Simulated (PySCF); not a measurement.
Run report: C₈H₁₂, NMR shielding calculation

C₈H₁₂, computed with GIAO PBE0/pcSseg-1 NMR shielding, non-relativistic, IEF-PCM chloroform (PySCF 2.14.0).

The geometry comes from this level: PBE0-D3(BJ)/def2-SVP. Figures and captions count atoms from 1; the log counts them from 0 in places.

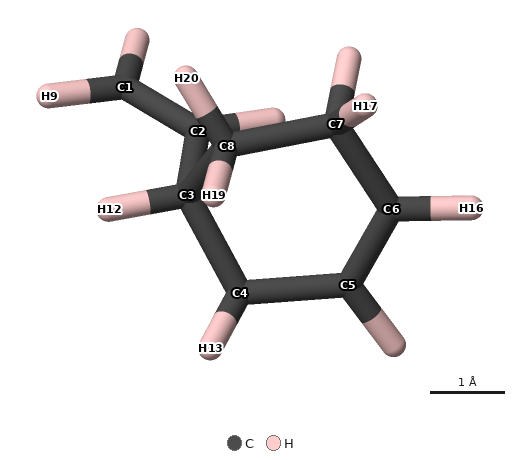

Figure 1. The structure as given in the input (stick view, seen at a tilt; atoms are numbered from 1 in the order of the input).

## Input
```
{"job": {"xc": "PBE0", "basis": "pcSseg-1", "solvent": "chloroform", "kind": "nmr", "pop": false}, "charge": 0, "multiplicity": 1}
C      2.759930    -0.550533    -0.343976
C      1.439041    -0.405117    -0.456078
C      0.615286     0.590854     0.308887
C     -0.274714     1.410252    -0.636799
C     -1.496269     0.656973    -1.075085
C     -1.940892    -0.449351    -0.467393
C     -1.276426    -1.048205     0.735108
C     -0.265680    -0.094996     1.364606
H      3.346977     0.076808     0.336048
H      3.306337    -1.297780    -0.925665
H      0.889535    -1.049017    -1.155296
H      1.308347     1.274604     0.826252
H     -0.582382     2.348226    -0.137637
H      0.307171     1.727019    -1.519065
H     -2.042384     1.047739    -1.940421
H     -2.831230    -0.953941    -0.858044
H     -2.039677    -1.334707     1.478491
H     -0.786797    -1.998291     0.448856
H     -0.807023     0.688629     1.922307
H      0.365701    -0.628486     2.091865
```

The first line tells a small driver script what to run in PySCF; the rest is the geometry in Å.

Hardware: 1 CPU thread, shared host.

Run as:
```bash
OMP_NUM_THREADS=1 python <driver script> task.json out
```

## Output
```
coarse grid: 16128 points
cycle   1  E = -311.5199976692  dE =  9.009e-01  |g| = 4.064e-01  |ddm| = 3.948e+00
cycle   2  E = -311.5187348911  dE =  1.263e-03  |g| = 4.287e-01  |ddm| = 7.822e-01
cycle   3  E = -311.5675943372  dE = -4.886e-02  |g| = 4.908e-02  |ddm| = 4.440e-01
cycle   4  E = -311.5679381807  dE = -3.438e-04  |g| = 2.906e-02  |ddm| = 7.256e-02
cycle   5  E = -311.5681337863  dE = -1.956e-04  |g| = 8.609e-03  |ddm| = 2.722e-02
cycle   6  E = -311.5681513133  dE = -1.753e-05  |g| = 2.020e-03  |ddm| = 7.361e-03
cycle   7  E = -311.5681523174  dE = -1.004e-06  |g| = 1.870e-04  |ddm| = 1.735e-03
final grid: 154128 points
cycle   8  E = -311.6185340519  dE = -4.717e-05  |g| = 8.484e-03  |ddm| = 3.571e-02
cycle   9  E = -311.6185277177  dE =  6.334e-06  |g| = 9.937e-03  |ddm| = 1.745e-02
cycle  10  E = -311.6185534017  dE = -2.568e-05  |g| = 1.189e-03  |ddm| = 1.003e-02
cycle  11  E = -311.6185537220  dE = -3.203e-07  |g| = 3.476e-04  |ddm| = 1.200e-03
cycle  12  E = -311.6185537512  dE = -2.916e-08  |g| = 7.566e-05  |ddm| = 2.791e-04
cycle  13  E = -311.6185537524  dE = -1.210e-09  |g| = 2.711e-05  |ddm| = 8.155e-05
cycle  14  E = -311.6185537526  dE = -1.844e-10  |g| = 2.838e-06  |ddm| = 2.629e-05
```

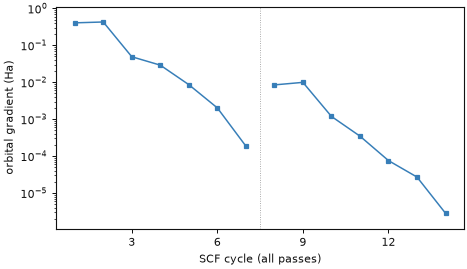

Figure 2. Convergence of the self-consistent field: orbital gradient against the SCF cycle. The dotted line marks the change from a coarse to the final integration grid. The first 7 cycles use a coarse grid, the final grid takes over at cycle 8, and the field converges after 14 cycles in all.

```
converged SCF energy = -311.6185537526

GIAO shielding tensors (ppm)
atom      isotropic    diamagn.    paramagn.     s11        s22        s33       span
  0 C       63.982     253.489    -189.507    -47.982     85.470    154.458    202.440
  1 C       31.493     257.246    -225.753   -100.435     34.548    160.366    260.801
  2 C      144.545     245.747    -101.202    132.615    137.208    163.812     31.197
  3 C      151.499     247.157     -95.658    137.664    153.592    163.242     25.578
  4 C       49.648     254.700    -205.051    -67.909     57.997    158.856    226.765
  5 C       47.502     254.204    -206.702    -69.507     53.798    158.215    227.722
  6 C      160.551     247.704     -87.153    146.447    164.025    171.182     24.735
  7 C      153.504     246.493     -92.990    143.450    152.508    164.553     21.102
  8 H       25.804      30.573      -4.769     22.210     25.031     30.170      7.960
  9 H       25.937      28.810      -2.873     22.906     24.666     30.238      7.332
 10 H       24.763      32.269      -7.505     21.242     23.222     29.826      8.584
 11 H       29.010      33.180      -4.170     26.129     27.058     33.842      7.713
 12 H       28.806      29.800      -0.995     24.886     26.689     34.842      9.955
 13 H       29.445      30.284      -0.839     25.365     28.174     34.797      9.432
 14 H       25.340      29.489      -4.149     23.277     25.636     27.108      3.831
 15 H       25.189      29.338      -4.150     23.194     25.518     26.853      3.660
 16 H       29.272      28.595       0.677     24.678     27.193     35.945     11.267
 17 H       29.051      30.120      -1.069     25.485     27.146     34.522      9.037
 18 H       29.548      30.929      -1.382     25.259     27.720     35.664     10.406
 19 H       29.760      30.781      -1.020     25.506     28.436     35.340      9.835
```

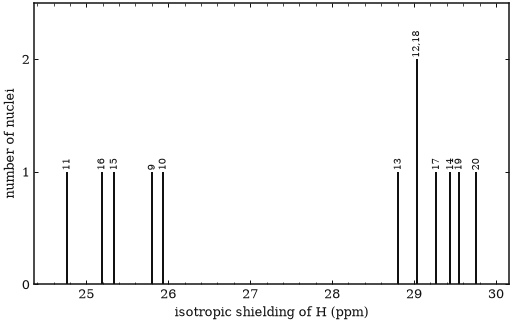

Figure 3. Isotropic shieldings of the hydrogen nuclei in this fixed geometry, labelled by atom number; shielding grows to the right, so chemical shift grows to the left. The least shielded is H11 (24.8 ppm), the most shielded H20 (29.8 ppm).

## Key numbers

- outcome: converged
- total energy: −311.618554 hartree
- HOMO: −6.90 eV
- LUMO: 0.37 eV
- dipole moment: 0.46 D
- isotropic shielding, C: 31.5 to 160.6 ppm
- isotropic shielding, H: 24.8 to 29.8 ppm
- wall time: 46 s
- peak memory: 1.1 GiB

Hardware used: one thread of Intel Xeon at 2.7 GHz. The machine was shared with other jobs.
